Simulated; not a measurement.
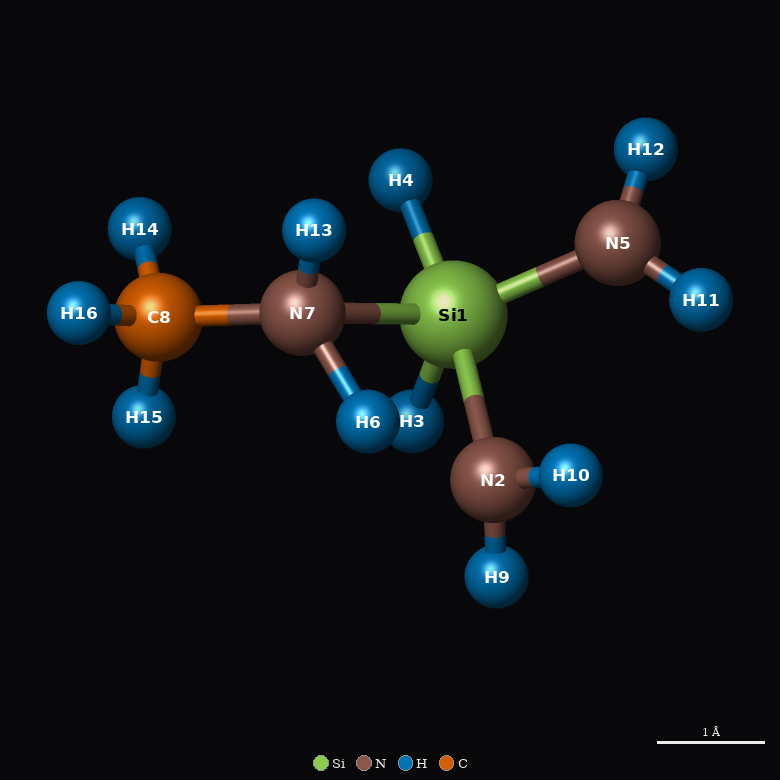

Orthographic view with a scale bar. The geometry was computed by a saddle-point search with PBE0-D4/def2-TZVP.

Write Cartesian coordinates in Å in the frame of the picture: x to the right, y up, z towards the viewer, origin at the mean of the atomic positions.

```xyz
16
CH11N3Si
Si   0.56   0.20  -0.64
N    0.94  -1.35   0.58
H    0.17  -0.80  -1.69
H    0.07   1.46  -1.36
N    2.10   0.88  -0.30
H   -0.24  -0.80   0.95
N   -0.85   0.22   0.61
C   -2.21   0.18   0.07
H    0.97  -2.25   0.13
H    1.66  -1.30   1.28
H    2.89   0.34   0.04
H    2.37   1.75  -0.71
H   -0.74   0.99   1.26
H   -2.38   1.01  -0.62
H   -2.34  -0.75  -0.48
H   -2.95   0.22   0.87
```

Run time: the calculation behind this (16 atoms in its input) took 5.4 s on 8 threads of Arm Neoverse V2. The host was shared with other jobs. The program was a development build.
